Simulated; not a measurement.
# Bridging oxygens in 50P₂O₅–33K₂O–17MgO (mol %) glass

A 50P₂O₅–33K₂O–17MgO (mol %) glass at 2.25 g/cm³. 87 atoms were held at 4000 K as a melt, then quenched to 300 K at 60 K/ps, with the pair potential of Pedone and co-workers (2006). After that cell and atoms were relaxed with PBE, which took the density from 2.43 to 2.25 g/cm³.

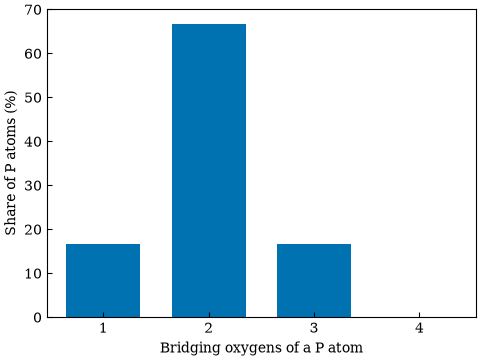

All 18 P atoms have four oxygen neighbours. Bonds to K and Mg aren't counted here. An oxygen bridges where it is bound to two or more P atoms: 18 of the 54 oxygens do, 36 hang on one such atom. On average a P atom has 2.00 bridging oxygens. Neighbouring units (each a P atom with its oxygens) share one corner each, never an edge.

Unless a measurement is named, the values are calculated.

The run (cell relaxation, PBE, K4MgP6O18, 87 atoms, k-mesh 1×1×1, cutoff 420 eV) took 14 min on 4 threads of Arm Neoverse V1, shared host.
